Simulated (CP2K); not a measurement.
# PBE0/TZV2P-MOLOPT-PBE0-GTH (core potential) run of CHClFGeN (SMILES N#[C][GeH]([F])[Cl])

What is the energy change on altering one bond length of CHClFGeN at PBE0/TZV2P-MOLOPT-PBE0-GTH (core potential)? 

The calculation is run with CP2K 2026.2.

### 1 Starting point

CHClFGeN has 6 atoms, charge 0, and is taken as a singlet. SMILES: `N#[C][GeH]([F])[Cl]`. Geometry: relaxed at PBE0-D4/def2-TZVP.

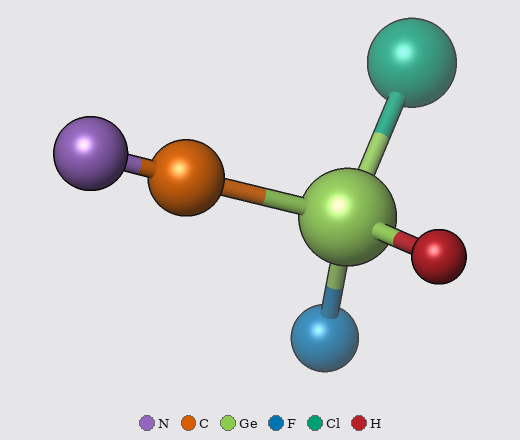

The structure, seen from a chosen angle (nitrogen purple, carbon orange, germanium green, fluorine blue, chlorine teal, hydrogen red).

### 2 A single-point energy at PBE0/TZV2P-MOLOPT-PBE0-GTH (core potential)

The input, molecule.xyz:

```xyz
6

N     -1.036900    -2.307000     0.030700
C     -0.544000    -1.267300     0.040100
Ge     0.237100     0.477900     0.107700
F      1.896000     0.253800    -0.276600
Cl    -0.627600     1.648100    -1.423900
H      0.117300     1.130400     1.475800
```

The input, gas.inp:

```
&GLOBAL
   PROJECT_NAME gas
   RUN_TYPE ENERGY
   PRINT_LEVEL MEDIUM
&END GLOBAL

&FORCE_EVAL
   METHOD QUICKSTEP
   &DFT
      BASIS_SET_FILE_NAME BASIS_MOLOPT_UZH
      BASIS_SET_FILE_NAME BASIS_ADMM_UZH
      POTENTIAL_FILE_NAME POTENTIAL_UZH
      CHARGE 0
      MULTIPLICITY 1
      &QS
         METHOD GPW
         EPS_DEFAULT 1.0E-10
      &END QS
      &MGRID
         CUTOFF 400
         REL_CUTOFF 50
         NGRIDS 4
      &END MGRID
      &POISSON
         PERIODIC NONE
         POISSON_SOLVER MULTIPOLE
      &END POISSON
      &SCF
         SCF_GUESS ATOMIC
         EPS_SCF 1.0E-06
         MAX_SCF 50
         &OT ON
            MINIMIZER DIIS
            PRECONDITIONER FULL_SINGLE_INVERSE
         &END OT
         &OUTER_SCF
            EPS_SCF 1.0E-06
            MAX_SCF 5
         &END OUTER_SCF
      &END SCF
      &XC
         &XC_FUNCTIONAL
            &PBE
               SCALE_X 0.75
               SCALE_C 1.0
            &END PBE
         &END XC_FUNCTIONAL
         &HF
            FRACTION 0.25
            &SCREENING
               EPS_SCHWARZ 1.0E-09
               SCREEN_ON_INITIAL_P F
            &END SCREENING
            &INTERACTION_POTENTIAL
               POTENTIAL_TYPE COULOMB
            &END INTERACTION_POTENTIAL
            &MEMORY
               MAX_MEMORY 1050
            &END MEMORY
         &END HF
      &END XC
      &AUXILIARY_DENSITY_MATRIX_METHOD
         ADMM_TYPE ADMMS
         EXCH_CORRECTION_FUNC PBEX
      &END AUXILIARY_DENSITY_MATRIX_METHOD
      &PRINT
         &MOMENTS
            PERIODIC F
            REFERENCE COM
            MAX_MOMENT 1
         &END MOMENTS
         &MO_CUBES
            NLUMO 1
            NHOMO -1
            WRITE_CUBE F
         &END MO_CUBES
         &HIRSHFELD OFF
         &END HIRSHFELD
      &END PRINT
   &END DFT
   &SUBSYS
      &CELL
         ABC [angstrom] 9.9 11 9.9
         PERIODIC NONE
      &END CELL
      &TOPOLOGY
         COORD_FILE_NAME molecule.xyz
         COORD_FILE_FORMAT XYZ
         &CENTER_COORDINATES
         &END CENTER_COORDINATES
      &END TOPOLOGY
      &KIND N
         BASIS_SET ORB TZV2P-MOLOPT-PBE0-GTH-q5
         BASIS_SET AUX_FIT admm-tzp-q5
         POTENTIAL GTH-PBE0-q5
      &END KIND
      &KIND C
         BASIS_SET ORB TZV2P-MOLOPT-PBE0-GTH-q4
         BASIS_SET AUX_FIT admm-tzp-q4
         POTENTIAL GTH-PBE0-q4
      &END KIND
      &KIND Ge
         BASIS_SET ORB TZV2P-MOLOPT-PBE0-GTH-q4
         BASIS_SET AUX_FIT admm-tzp-q4
         POTENTIAL GTH-PBE0-q4
      &END KIND
      &KIND F
         BASIS_SET ORB TZV2P-MOLOPT-PBE0-GTH-q7
         BASIS_SET AUX_FIT admm-tzp-q7
         POTENTIAL GTH-PBE0-q7
      &END KIND
      &KIND Cl
         BASIS_SET ORB TZV2P-MOLOPT-PBE0-GTH-q7
         BASIS_SET AUX_FIT admm-tzp-q7
         POTENTIAL GTH-PBE0-q7
      &END KIND
      &KIND H
         BASIS_SET ORB TZV2P-MOLOPT-PBE0-GTH-q1
         BASIS_SET AUX_FIT admm-tzp-q1
         POTENTIAL GTH-PBE0-q1
      &END KIND
   &END SUBSYS
&END FORCE_EVAL
```

Launch:

```bash
$ OMP_NUM_THREADS=1 cp2k.psmp gas.inp > gas.out
```

Log:

```text
CP2K| version string:                                       CP2K version 2026.2
[...]
 GLOBAL| Method name                                                        CP2K
[...]
 GLOBAL| Run type                                                         ENERGY
[...]
 DFT| Spin restricted Kohn-Sham (RKS) calculation                            RKS
 DFT| Multiplicity                                                             1
[...]
 DFT| Charge                                                                   0
[...]
 FUNCTIONAL| PBE:
 QS| Method:                                                                 GPW
[...]
 QS| Density cutoff [a.u.]:                                                200.0
[...]
 QS| Relative density cutoff [a.u.]:                                        25.0
[...]
                             - Atoms:                                          6
[...]
                             - Spherical basis functions:                    159
[...]
 Number of electrons:                                                         28
[...]
     1 OT DIIS     0.80E-01    8.2     0.15257454       -56.3639870361 -5.64E+01
[...]
    26 OT DIIS     0.80E-01    3.9     0.00000089       -59.3324632904 -5.28E-10
  *** SCF run converged in    26 steps ***
[...]
  Overlap energy of the core charge distribution:               0.00000933688118
  Self energy of the core charge distribution:               -147.04167189784516
  Core Hamiltonian energy:                                     39.42393909556773
  Hartree energy:                                              61.49327992013637
  Exchange-correlation energy:                                -10.17970835402947
  Hartree-Fock Exchange energy:                                -3.02831139107723
  Total energy:                                               -59.33246329036657
[...]
                     Mulliken Population Analysis
 #  Atom  Element  Kind  Atomic population                           Net charge
       1     N        1          5.114117                             -0.114117
       2     C        2          4.082739                             -0.082739
       3     Ge       3          2.985996                              1.014004
       4     F        4          7.481076                             -0.481076
       5     Cl       5          7.341413                             -0.341413
       6     H        6          0.994659                              0.005341
 # Total charge                             28.000000                  0.000000
[...]
  Dipole moment [Debye]
    X= -0.1229317E+00 Y=  0.2640359E+01 Z=  0.1591078E+01  Total=      3.0851475
[...]
 HOMO - LUMO gap [eV] :    8.491519
 ENERGY| Total FORCE_EVAL ( QS ) energy [hartree]            -59.332463290366569
[...]
```

It took 1.8 min on 1 thread of Arm Neoverse N1, shared host; peak memory 0.96 GiB.

### 3 The distorted shape at the same level

The input, gas.inp:

```
&global
  project_name gas
  run_type ENERGY
  print_level MEDIUM
&end global

&force_eval
  method Quickstep
  &dft
    basis_set_file_name BASIS_MOLOPT_UZH
    basis_set_file_name BASIS_ADMM_UZH
    potential_file_name POTENTIAL_UZH
    &qs
      method GPW
      eps_default 1.0E-10
    &end qs
    &mgrid
      cutoff 400
      rel_cutoff 50
      ngrids 4
    &end mgrid
    &poisson
      periodic NONE
      poisson_solver MULTIPOLE
    &end poisson
    &scf
      scf_guess ATOMIC
      eps_scf 1.0E-06
      max_scf 50
      &ot
        minimizer DIIS
        preconditioner FULL_ALL
      &end ot
      &outer_scf
        eps_scf 1.0E-06
        max_scf 10
      &end outer_scf
    &end scf
    &xc
      &xc_functional
        &pbe
          scale_x 0.75
          scale_c 1.0
        &end pbe
      &end xc_functional
      &hf
        fraction 0.25
        &screening
          eps_schwarz 1.0E-09
        &end screening
        &memory
          max_memory 1050
        &end memory
      &end hf
    &end xc
    &auxiliary_density_matrix_method
      admm_type ADMMS
      exch_correction_func PBEX
    &end auxiliary_density_matrix_method
    &print
      &moments
        periodic F
        reference COM
        max_moment 1
      &end moments
      &mo_cubes
        nlumo 5
        nhomo -1
        write_cube F
      &end mo_cubes
      &hirshfeld OFF
      &end hirshfeld
    &end print
  &end dft
  &subsys
    &cell
      abc 11.3 11 9.9
      periodic NONE
    &end cell
    &coord
      N     -2.363995    -2.127723     0.338134
      C     -1.871095    -1.088023     0.347534
      Ge    -1.089995     0.657177     0.415134
      F      1.896000     0.253800    -0.276600
      Cl    -1.954695     1.827377    -1.116466
      H     -1.209795     1.309677     1.783234
    &end coord
    &topology
      &center_coordinates
      &end center_coordinates
    &end topology
    &kind N
      basis_set ORB TZV2P-MOLOPT-PBE0-GTH-q5
      basis_set AUX_FIT admm-tzp-q5
      potential GTH-PBE0-q5
    &end kind
    &kind C
      basis_set ORB TZV2P-MOLOPT-PBE0-GTH-q4
      basis_set AUX_FIT admm-tzp-q4
      potential GTH-PBE0-q4
    &end kind
    &kind Ge
      basis_set ORB TZV2P-MOLOPT-PBE0-GTH-q4
      basis_set AUX_FIT admm-tzp-q4
      potential GTH-PBE0-q4
    &end kind
    &kind F
      basis_set ORB TZV2P-MOLOPT-PBE0-GTH-q7
      basis_set AUX_FIT admm-tzp-q7
      potential GTH-PBE0-q7
    &end kind
    &kind Cl
      basis_set ORB TZV2P-MOLOPT-PBE0-GTH-q7
      basis_set AUX_FIT admm-tzp-q7
      potential GTH-PBE0-q7
    &end kind
    &kind H
      basis_set ORB TZV2P-MOLOPT-PBE0-GTH-q1
      basis_set AUX_FIT admm-tzp-q1
      potential GTH-PBE0-q1
    &end kind
  &end subsys
&end force_eval
```

Launch:

```bash
$ OMP_NUM_THREADS=1 cp2k.psmp -i gas.inp -o gas.out
```

Log, cut to the lines that bear on the results:

```text
CP2K| version string:                                       CP2K version 2026.2
[...]
 GLOBAL| Method name                                                        CP2K
[...]
 GLOBAL| Run type                                                         ENERGY
[...]
 DFT| Spin restricted Kohn-Sham (RKS) calculation                            RKS
 DFT| Multiplicity                                                             1
[...]
 DFT| Charge                                                                   0
[...]
 FUNCTIONAL| PBE:
 QS| Method:                                                                 GPW
[...]
 QS| Density cutoff [a.u.]:                                                200.0
[...]
 QS| Relative density cutoff [a.u.]:                                        25.0
[...]
                             - Atoms:                                          6
[...]
                             - Spherical basis functions:                    159
[...]
 Number of electrons:                                                         28
[...]
     1 OT DIIS     0.15E+00    9.2     0.19572706       -55.4223325468 -5.54E+01
[...]
    10 OT DIIS     0.15E+00    4.8     0.00000030       -59.1626299921 -4.64E-10
  *** SCF run converged in    10 steps ***
[...]
  Overlap energy of the core charge distribution:               0.00000921059132
  Self energy of the core charge distribution:               -147.04167189784516
  Core Hamiltonian energy:                                     39.04421338448932
  Hartree energy:                                              61.85128807278257
  Exchange-correlation energy:                                -10.04790075407386
  Hartree-Fock Exchange energy:                                -2.96856800806536
  Total energy:                                               -59.16262999212116
[...]
                     Mulliken Population Analysis
 #  Atom  Element  Kind  Atomic population                           Net charge
       1     N        1          5.078402                             -0.078402
       2     C        2          4.028221                             -0.028221
       3     Ge       3          3.196126                              0.803874
[...]
  Dipole moment [Debye]
    X= -0.5429082E+01 Y=  0.3186325E+01 Z=  0.2290090E+01  Total=      6.6986649
[...]
 HOMO - LUMO gap [eV] :    2.797674
 ENERGY| Total FORCE_EVAL ( QS ) energy [hartree]            -59.162629992121161
[...]
```

Run time: 5.1 min. Hardware: 1 thread of Arm Neoverse N1, shared host; peak memory 1.1 GiB.

### 4 What came out

Level: PBE0/TZV2P-MOLOPT-PBE0-GTH (core potential).

| quantity | value |
| --- | --- |
| first shape: total energy | -59.33246 Eh |
| first shape: dipole moment | 3.09 D |
| first shape: HOMO energy | -10.06 eV |
| first shape: LUMO energy | -1.57 eV |
| first shape: HOMO–LUMO gap | 8.49 eV |
| distorted shape: total energy | -59.16263 Eh |
| distorted shape: dipole moment | 6.70 D |
| distorted shape: HOMO energy | -8.47 eV |
| distorted shape: LUMO energy | -5.67 eV |
| distorted shape: HOMO–LUMO gap | 2.80 eV |
| energy change with the Ge3–F4 bond stretched from 1.718 to 3.092 Å | 4.621 eV |

One bond (distorted shape) is far stretched, which a spin-restricted single reference describes badly; a broken-symmetry solution may lie lower. With the Ge3–F4 bond stretched from 1.718 to 3.092 Å the energy rises by 4.62 eV (107 kcal/mol). A restricted reference can't describe the breaking bond well at this length.
